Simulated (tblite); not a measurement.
## C$_{3}$H$_{7}$FOSi: geometry relaxation (part 1 of 4)

The run: geometry relaxation of C$_{3}$H$_{7}$FOSi. Method and program: GFN2-xTB geometry optimisation, gas phase (tblite 0.8.0).

It belongs to a series of runs on one base structure; here: constitutional isomer.

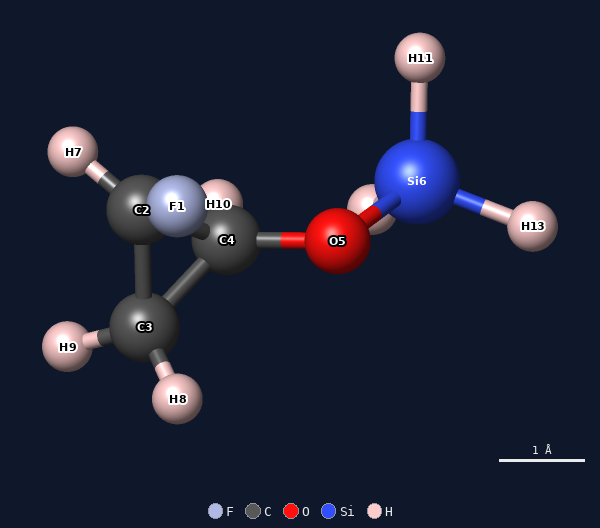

Fig. 1: The starting structure (ball-and-stick view, seen at a tilt; atoms are numbered from 1 in the order of the input).

### The input
```
{"job": {"kind": "relax", "xc": "GFN2-xTB", "basis": "xTB"}, "charge": 0, "multiplicity": 1}
F     -1.206400     1.962700     0.962300
C     -1.239700     1.136000    -0.131100
C     -1.742000    -0.268000     0.166000
C     -0.305600    -0.050300    -0.161600
O      0.654700    -0.026100     0.843700
Si     2.109200    -0.576200     0.116800
H     -1.496300     1.598100    -1.099600
H     -1.994700    -0.549200     1.200800
H     -2.461400    -0.631000    -0.592600
H      0.076300    -0.417600    -1.123100
H      2.816700     0.563900    -0.487300
H      1.849300    -1.604000    -0.909900
H      2.935400    -1.138000     1.197800
```

The first line tells a small driver script what to run in tblite; the rest is the geometry in Å.

Run on 1 CPU thread, shared host.

Launch command:
```bash
OMP_NUM_THREADS=1 python <driver script> task.json out
```

### Output
```
step      E/eV     max force
  0    -558.32086    2.740
  1    -558.49981    1.754
  2    -558.63178    1.206
  3    -558.67816    0.750
  4    -558.76354    0.593
  5    -558.79218    0.555
  6    -558.82068    0.496
  7    -558.83038    0.363
  8    -558.83996    0.295
  9    -558.85150    0.393
 10    -558.86567    0.448
 11    -558.88107    0.347
 12    -558.89716    0.384
 13    -558.90977    0.339
 14    -558.91857    0.252
 15    -558.92631    0.238
 16    -558.93420    0.222
 17    -558.94284    0.261
 18    -558.95014    0.234
 19    -558.95542    0.244
 20    -558.96007    0.195
 21    -558.96507    0.207
 22    -558.96910    0.179
 23    -558.97132    0.144
 24    -558.97272    0.134
 25    -558.97443    0.140
 26    -558.97647    0.141
 27    -558.97827    0.121
 28    -558.97940    0.069
 29    -558.98011    0.077
 30    -558.98078    0.078
 31    -558.98152    0.069
 32    -558.98216    0.069
 33    -558.98257    0.057
 34    -558.98281    0.039
 35    -558.98301    0.036
 36    -558.98322    0.042
 37    -558.98343    0.053
 38    -558.98364    0.051
 39    -558.98387    0.046
 40    -558.98416    0.063
 41    -558.98454    0.075
 42    -558.98496    0.064
 43    -558.98537    0.055
 44    -558.98577    0.058
 45    -558.98625    0.056
 46    -558.98693    0.077
 47    -558.98794    0.094
 48    -558.98922    0.084
 49    -558.99051    0.089
 50    -558.99176    0.092
 51    -558.99303    0.087
 52    -558.99411    0.092
 53    -558.99497    0.097
 54    -558.99608    0.101
 55    -558.99758    0.089
 56    -558.99979    0.082
 57    -559.00028    0.049
 58    -559.00061    0.047
 59    -559.00081    0.045
 60    -559.00105    0.040
 61    -559.00147    0.047
 62    -559.00189    0.044
 63    -559.00223    0.044
 64    -559.00250    0.046
 65    -559.00279    0.050
 66    -559.00315    0.079
 67    -559.00370    0.084
 68    -559.00454    0.080
 69    -559.00567    0.097
 70    -559.00662    0.072
 71    -559.00747    0.123
 72    -559.00813    0.075
 73    -559.00896    0.060
 74    -559.01004    0.068
 75    -559.01094    0.088
 76    -559.01189    0.086
 77    -559.01277    0.064
 78    -559.01363    0.065
 79    -559.01432    0.068
 80    -559.01499    0.070
 81    -559.01570    0.060
 82    -559.01648    0.059
 83    -559.01721    0.068
 84    -559.01803    0.058
 85    -559.01887    0.064
 86    -559.01992    0.085
 87    -559.02093    0.087
 88    -559.02190    0.133
 89    -559.02315    0.150
 90    -559.02565    0.152
 91    -559.02784    0.201
 92    -559.03160    0.213
 93    -559.03382    0.131
 94    -559.03289    0.250
 95    -559.03645    0.058
 96    -559.03710    0.048
 97    -559.03787    0.065
 98    -559.03862    0.075
 99    -559.03954    0.062
100    -559.04024    0.051
101    -559.04067    0.039
102    -559.04092    0.034
103    -559.04105    0.027
104    -559.04116    0.027
105    -559.04126    0.030
106    -559.04143    0.033
107    -559.04157    0.027
108    -559.04177    0.030
109    -559.04197    0.020
110    -559.04210    0.018
111    -559.04215    0.018
112    -559.04220    0.019
113    -559.04223    0.030
114    -559.04230    0.021
115    -559.04236    0.012
116    -559.04243    0.015
117    -559.04247    0.021
118    -559.04251    0.024
119    -559.04256    0.019
120    -559.04262    0.018
121    -559.04271    0.024
122    -559.04290    0.040
123    -559.04321    0.057
124    -559.03545    0.339
125    -559.04356    0.059
126    -559.04385    0.035
127    -559.04562    0.135
128    -559.04700    0.133
129    -559.04773    0.420
130    -559.03674    0.566
131    -559.04969    0.299
132    -559.05395    0.246
133    -559.05822    0.210
134    -559.05852    0.413
135    -559.06384    0.142
136    -559.06800    0.167
137    -559.07644    0.270
138    -559.08679    0.220
139    -559.09368    0.246
140    -559.08699    0.595
141    -559.09791    0.226
142    -559.09816    0.257
143    -559.10241    0.152
144    -559.10297    0.141
145    -559.10388    0.055
146    -559.10431    0.074
147    -559.10478    0.062
148    -559.10500    0.035
149    -559.10505    0.028
150    -559.10513    0.024
151    -559.10518    0.017
152    -559.10525    0.019
153    -559.10527    0.009
```

### Trajectory as extended XYZ (Å, eV, eV/Å), 61 of the 154 frames kept, from step=0 to step=153
```
13
Properties=species:S:1:pos:R:3:forces:R:3 step=0 energy=-558.32086
F    -1.2064    1.9627    0.9623    0.2150   0.0740  -0.7960
C    -1.2397    1.1360   -0.1311   -0.3960  -0.6630  -0.0560
C    -1.7420   -0.2680    0.1660   -0.9910   0.0130  -0.0420
C    -0.3056   -0.0503   -0.1616   -0.0480   0.8020   0.0350
O     0.6547   -0.0261    0.8437    1.4990  -1.6420  -1.6010
Si    2.1092   -0.5762    0.1168    0.0490   0.4120   1.3880
H    -1.4963    1.5981   -1.0996   -0.0490   0.1490   0.9050
H    -1.9947   -0.5492    1.2008    0.1490   0.4300  -0.6570
H    -2.4614   -0.6310   -0.5926    0.7820  -0.1930   0.5720
H     0.0763   -0.4176   -1.1231   -0.5900   0.4500   0.2030
H     2.8167    0.5639   -0.4873   -0.2360  -0.0990  -0.0250
H     1.8493   -1.6040   -0.9099    0.0020   0.1090   0.2120
H     2.9354   -1.1380    1.1978   -0.3860   0.1560  -0.1370
13
Properties=species:S:1:pos:R:3:forces:R:3 step=3 energy=-558.67816
F    -1.1935    1.9721    0.9184    0.0930   0.3500   0.0480
C    -1.2630    1.1144   -0.1256    0.0490   0.1920   0.0740
C    -1.7653   -0.2590    0.1667    0.2760  -0.0190   0.0050
C    -0.3090   -0.0248   -0.1648   -0.1510  -0.2100  -0.1070
O     0.7045   -0.1131    0.7677   -0.3700  -0.3420   0.0910
Si    2.1358   -0.5667    0.1585    0.4790  -0.2430  -0.5240
H    -1.5039    1.6112   -1.0527   -0.2170   0.2290   0.0140
H    -1.9925   -0.5251    1.1786   -0.1140   0.1280   0.2730
H    -2.4288   -0.6567   -0.5750    0.0330  -0.4410  -0.1300
H     0.0354   -0.3875   -1.1203   -0.3590   0.2140  -0.4480
H     2.8028    0.5583   -0.4881    0.0140   0.1060  -0.0570
H     1.8538   -1.5886   -0.8876    0.1660   0.1600   0.2160
H     2.9193   -1.1340    1.2066    0.1010  -0.1220   0.5460
13
Properties=species:S:1:pos:R:3:forces:R:3 step=5 energy=-558.79218
F    -1.1781    2.0079    0.8998    0.0200   0.1530   0.2860
C    -1.2710    1.1227   -0.1177    0.2350  -0.0140  -0.0070
C    -1.7632   -0.2601    0.1688   -0.0080  -0.0030   0.0400
C    -0.3173   -0.0301   -0.1762   -0.1230  -0.0790  -0.0700
O     0.7019   -0.1922    0.7313    0.2040  -0.0990   0.0890
Si    2.1894   -0.5815    0.1453   -0.3590   0.0380   0.3660
H    -1.5278    1.6385   -1.0261   -0.1730   0.1170  -0.2320
H    -2.0003   -0.4999    1.1884   -0.0280   0.0330   0.1570
H    -2.4050   -0.7083   -0.5732    0.0320  -0.1310   0.0620
H    -0.0196   -0.3514   -1.1596   -0.1340   0.0670  -0.4570
H     2.7979    0.5669   -0.4945    0.1760   0.2360  -0.0810
H     1.8715   -1.5714   -0.8618    0.1900  -0.3710  -0.3670
H     2.9173   -1.1407    1.2577   -0.0320   0.0540   0.2130
13
Properties=species:S:1:pos:R:3:forces:R:3 step=8 energy=-558.83996
F    -1.1691    2.0261    0.9093    0.0290  -0.2000  -0.0420
C    -1.2596    1.1328   -0.1163   -0.0680  -0.0190  -0.0090
C    -1.7634   -0.2569    0.1755    0.0320   0.0990   0.0080
C    -0.3222   -0.0399   -0.1913   -0.0240   0.0950  -0.0650
O     0.6991   -0.2313    0.7165   -0.1740   0.0690  -0.1330
Si    2.1928   -0.5879    0.1585    0.0420  -0.0860  -0.1800
H    -1.5506    1.6552   -1.0247    0.0260  -0.0680   0.0910
H    -2.0038   -0.4845    1.2030    0.0830   0.0390  -0.0280
H    -2.3911   -0.7401   -0.5611   -0.0270   0.0740   0.1390
H    -0.0587   -0.3264   -1.2088   -0.0320   0.0280   0.0550
H     2.8077    0.5825   -0.4972   -0.0340  -0.1550   0.1620
H     1.9053   -1.5946   -0.8801    0.2940  -0.0200   0.0000
H     2.9093   -1.1347    1.2990   -0.1480   0.1430   0.0020
13
Properties=species:S:1:pos:R:3:forces:R:3 step=10 energy=-558.86567
F    -1.1612    2.0120    0.9171    0.0730  -0.0380   0.0040
C    -1.2553    1.1367   -0.1187   -0.2140   0.0550   0.0470
C    -1.7627   -0.2435    0.1821    0.0110  -0.1250  -0.0300
C    -0.3287   -0.0355   -0.2103   -0.0070   0.0200  -0.0250
O     0.6858   -0.2429    0.6945   -0.0310   0.0370  -0.1310
Si    2.1831   -0.5971    0.1578    0.2240  -0.2010  -0.3320
H    -1.5625    1.6563   -1.0187    0.0130   0.0450   0.0050
H    -1.9953   -0.4719    1.2094    0.1380   0.0530   0.0520
H    -2.3866   -0.7476   -0.5346   -0.2090   0.0640  -0.0400
H    -0.0845   -0.3092   -1.2364    0.0270  -0.0400   0.1030
H     2.8139    0.5774   -0.4804   -0.0750  -0.1770   0.1460
H     1.9637   -1.6222   -0.9031    0.2320   0.1920   0.2360
H     2.8859   -1.1119    1.3237   -0.1810   0.1150  -0.0360
13
Properties=species:S:1:pos:R:3:forces:R:3 step=13 energy=-558.90977
F    -1.1354    1.9901    0.9326    0.0150   0.1470   0.0690
C    -1.2730    1.1439   -0.1165   -0.0080  -0.0240   0.0310
C    -1.7648   -0.2365    0.1896   -0.0780  -0.1500  -0.0210
C    -0.3463   -0.0246   -0.2482   -0.0440  -0.1150   0.0100
O     0.6768   -0.2730    0.6267    0.2050   0.0020  -0.0640
Si    2.1892   -0.6339    0.1316    0.0070   0.0660   0.1640
H    -1.5875    1.6711   -1.0054   -0.0550   0.1410  -0.0310
H    -1.9591   -0.4401    1.2293    0.1480  -0.0470   0.0720
H    -2.4081   -0.7575   -0.4921   -0.3110   0.0700  -0.1140
H    -0.1334   -0.2806   -1.2807    0.0580  -0.1070  -0.0510
H     2.8186    0.5511   -0.4356    0.1050   0.1200  -0.1040
H     2.1021   -1.6531   -0.9174    0.0520  -0.0610   0.0160
H     2.8166   -1.0564    1.3685   -0.0950  -0.0440   0.0260
13
Properties=species:S:1:pos:R:3:forces:R:3 step=15 energy=-558.92631
F    -1.1231    1.9883    0.9430   -0.0380  -0.0060  -0.0920
C    -1.2837    1.1455   -0.1130    0.0830  -0.0720  -0.0150
C    -1.7706   -0.2440    0.1906   -0.0610   0.0710  -0.0110
C    -0.3565   -0.0279   -0.2642   -0.0480  -0.0630  -0.0580
O     0.6825   -0.2821    0.5923   -0.0690   0.0120  -0.0200
Si    2.1967   -0.6468    0.1254    0.0460   0.1880   0.1000
H    -1.6009    1.6867   -1.0004   -0.0110   0.0120   0.1580
H    -1.9307   -0.4305    1.2427    0.0810  -0.1180  -0.0670
H    -2.4431   -0.7535   -0.4815   -0.1230   0.1390   0.0700
H    -0.1486   -0.2777   -1.3003    0.0070  -0.0780  -0.0380
H     2.8275    0.5455   -0.4218    0.1360   0.1360  -0.1400
H     2.1682   -1.6684   -0.9192    0.0080  -0.1030  -0.0130
H     2.7778   -1.0347    1.3887   -0.0100  -0.1170   0.1260
13
Properties=species:S:1:pos:R:3:forces:R:3 step=18 energy=-558.95014
F    -1.1146    1.9884    0.9414    0.0510  -0.1210  -0.0250
C    -1.2867    1.1391   -0.1102    0.0270   0.0320  -0.0240
C    -1.7850   -0.2471    0.1886    0.0790   0.1190   0.0110
C    -0.3721   -0.0430   -0.2879    0.0350   0.0440  -0.0870
O     0.6832   -0.2883    0.5553   -0.1380  -0.0440   0.0010
Si    2.2151   -0.6346    0.1291    0.0100   0.0350  -0.0780
H    -1.6162    1.7059   -0.9754   -0.0270  -0.0960   0.0250
H    -1.8882   -0.4424    1.2468   -0.0610  -0.1300  -0.0910
H    -2.5050   -0.7239   -0.4649    0.0820   0.1230   0.1690
H    -0.1591   -0.2920   -1.3229   -0.0800  -0.0300  -0.0630
H     2.8567    0.5591   -0.4307    0.0350  -0.0380  -0.0170
H     2.2320   -1.6883   -0.9100   -0.0020   0.1380   0.1890
H     2.7356   -1.0323    1.4230   -0.0120  -0.0300  -0.0100
13
Properties=species:S:1:pos:R:3:forces:R:3 step=20 energy=-558.96007
F    -1.1068    1.9806    0.9391    0.1370   0.0050   0.1170
C    -1.2841    1.1378   -0.1110    0.0200   0.0610   0.0080
C    -1.7858   -0.2391    0.1894    0.0810  -0.0600   0.0250
C    -0.3769   -0.0456   -0.3045    0.0240   0.0170  -0.0290
O     0.6759   -0.2971    0.5387    0.0460  -0.0480  -0.0280
Si    2.2208   -0.6251    0.1299   -0.0650  -0.0080   0.0590
H    -1.6256    1.7074   -0.9630   -0.0750  -0.0180  -0.1490
H    -1.8758   -0.4560    1.2418   -0.0380  -0.0720   0.0280
H    -2.5223   -0.7046   -0.4450   -0.0040   0.0350   0.0000
H    -0.1713   -0.2984   -1.3390   -0.0690  -0.0170  -0.0850
H     2.8718    0.5633   -0.4362   -0.0100  -0.0630   0.0310
H     2.2583   -1.6892   -0.8954   -0.0070   0.1270   0.1480
H     2.7177   -1.0335    1.4375   -0.0400   0.0410  -0.1260
13
Properties=species:S:1:pos:R:3:forces:R:3 step=23 energy=-558.97132
F    -1.0718    1.9674    0.9503    0.1390   0.0330  -0.0190
C    -1.2828    1.1430   -0.1098    0.0180  -0.0250   0.0230
C    -1.7819   -0.2347    0.1946   -0.0410  -0.0460   0.0080
C    -0.3872   -0.0467   -0.3397   -0.0480  -0.0360   0.0040
O     0.6676   -0.3218    0.4919   -0.0100   0.0420  -0.0400
Si    2.2255   -0.6199    0.1337   -0.0390   0.0430   0.0600
H    -1.6533    1.7124   -0.9550   -0.0060  -0.0230   0.0230
H    -1.8504   -0.4735    1.2445    0.0350  -0.0060   0.0320
H    -2.5543   -0.6778   -0.4101    0.0060  -0.0110  -0.1030
H    -0.2094   -0.3007   -1.3815   -0.0340   0.0220   0.0010
H     2.8930    0.5569   -0.4289   -0.0120   0.0160   0.0350
H     2.3301   -1.6879   -0.8648   -0.0280  -0.0340  -0.0150
H     2.6705   -1.0162    1.4571    0.0220   0.0260  -0.0110
13
Properties=species:S:1:pos:R:3:forces:R:3 step=26 energy=-558.97647
F    -1.0318    1.9678    0.9493    0.0600  -0.0740  -0.1040
C    -1.2808    1.1420   -0.1050   -0.0340  -0.0270   0.0020
C    -1.7857   -0.2389    0.1985   -0.0180   0.0770   0.0020
C    -0.3986   -0.0529   -0.3546   -0.0140   0.0030  -0.0230
O     0.6617   -0.3299    0.4659   -0.0700   0.0450   0.0510
Si    2.2246   -0.6125    0.1419    0.0210  -0.0400  -0.1210
H    -1.6669    1.7109   -0.9462    0.0280  -0.0260   0.0990
H    -1.8366   -0.4826    1.2497   -0.0040  -0.0280  -0.0460
H    -2.5635   -0.6704   -0.4122    0.0360   0.0250   0.0160
H    -0.2343   -0.2970   -1.4010   -0.0100  -0.0130   0.0090
H     2.8990    0.5580   -0.4207   -0.0070   0.0550   0.0340
H     2.3524   -1.6882   -0.8491   -0.0230  -0.0110   0.0010
H     2.6561   -1.0059    1.4658    0.0340   0.0160   0.0820
13
Properties=species:S:1:pos:R:3:forces:R:3 step=28 energy=-558.97940
F    -1.0021    1.9635    0.9425    0.0340  -0.0380  -0.0230
C    -1.2797    1.1387   -0.1023   -0.0180   0.0000  -0.0160
C    -1.7894   -0.2379    0.2008    0.0120   0.0140  -0.0070
C    -0.4061   -0.0568   -0.3629    0.0270   0.0100  -0.0020
O     0.6550   -0.3274    0.4576    0.0220  -0.0070   0.0500
Si    2.2212   -0.6075    0.1428    0.0270  -0.0480  -0.0420
H    -1.6721    1.7063   -0.9368   -0.0190   0.0510   0.0090
H    -1.8302   -0.4928    1.2491   -0.0310  -0.0290  -0.0340
H    -2.5655   -0.6622   -0.4157   -0.0110   0.0180   0.0460
H    -0.2467   -0.2979   -1.4095    0.0090  -0.0450  -0.0150
H     2.9015    0.5633   -0.4144   -0.0260   0.0380   0.0320
H     2.3564   -1.6888   -0.8403   -0.0240  -0.0060  -0.0110
H     2.6534   -1.0000    1.4713   -0.0030   0.0420   0.0150
```

Time and hardware: the GFN2-xTB geometry optimisation behind this (13 atoms in its input) took 0.59 s (wall time) on one thread of Arm Neoverse V2, with a peak memory of 0.18 GiB. The machine was shared, so the time is rough.
